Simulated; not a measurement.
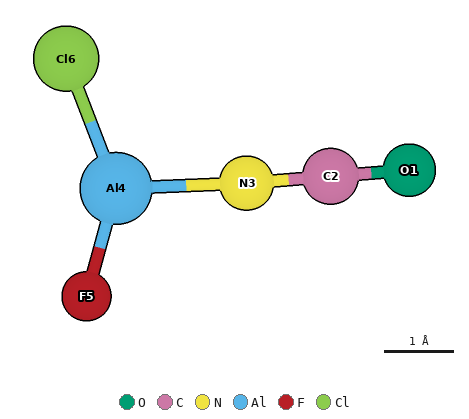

The structure as given in the input (ball-and-stick view, seen on its broad side; atoms are numbered from 1 in the order of the input). Sticks mark near contacts.

CAlClFNO (charge +1): single-point calculation

The run: single-point calculation of CAlClFNO, charge +1, multiplicity 2. Method and program: B3LYP/def2-SVP, UKS.

The geometry was optimised with wB97X-V/def2-SVP.

## Input file
```yaml
crystal:
  periodic: [false, false, false]
  atoms:
    - {symbol: O, position_ang: [-1.713121, -0.305407, 2.337604]}
    - {symbol: C, position_ang: [-1.030194, -0.228728, 1.413112]}
    - {symbol: N, position_ang: [-0.299678, -0.150344, 0.424836]}
    - {symbol: Al, position_ang: [0.820553, 0.046458, -1.103911]}
    - {symbol: F, position_ang: [1.325442, -1.438496, -1.542082]}
    - {symbol: Cl, position_ang: [0.939099, 2.012517, -1.575859]}
basis:
  gaussian: {orbitals: def2-SVP}
total_charge: 1
magnetization: {spin_polarized: true, initial_magnetization: 1}
hamiltonian: {xc: {name: B3LYP}}
```

Hardware: 1 thread of Intel Xeon (Granite Rapids), 32 GiB of memory available, shared host.

Launch command:
```bash
dft run molecule.yaml --threads 1 --pin off --max-ram 3480MiB --events-out events.jsonl --progress --plain --runs-dir runs
```

## Log
```
Functional definition: B3LYP
  name "B3LYP"
  parameter a0 = 0.2
  parameter ax = 0.72
  parameter ac = 0.81
  exchange = (1 - a0 - ax)*slater_x + ax*b88_x + a0*exact_x
  correlation = (1 - ac)*vwn_rpa_c + ac*lyp_c
857 factors; integrals over basis functions are off by at most 8.4e-4 eV
mean field evaluation 1: about -26375.9610 eV, gradient 6.4e1 eV
mean field evaluation 2: about -26275.7260 eV, gradient 1.4e2 eV
mean field evaluation 4: about -26388.7950 eV, gradient 3.1e1 eV
mean field evaluation 8: about -26393.8444 eV, gradient 1.5e0 eV
mean field evaluation 16: about -26394.0253 eV, gradient 4.4e-3 eV
mean field evaluation 32: about -26394.0253 eV, gradient 3.1e-5 eV
mean field -26394.02534201 eV, -969.9625408059 hartree, gradient 1.3e-5 eV, S^2 0.763802; 5 other end points of the search recorded, 0 dependent functions left out
reference -26394.02557104 eV, -969.9625492226 hartree; 30, 29 occupied and 62, 63 virtual orbitals, 857 factors
Total energy: -26394.02557104 eV, -969.9625492226 hartree
```

## Key numbers

- outcome: converged
- total energy: −969.962549 hartree
- basis functions: 92
- ⟨S²⟩: 0.764
- SCF solution under orbital rotations: stable
- wall time: 9.3 s
- peak memory: 0.27 GiB
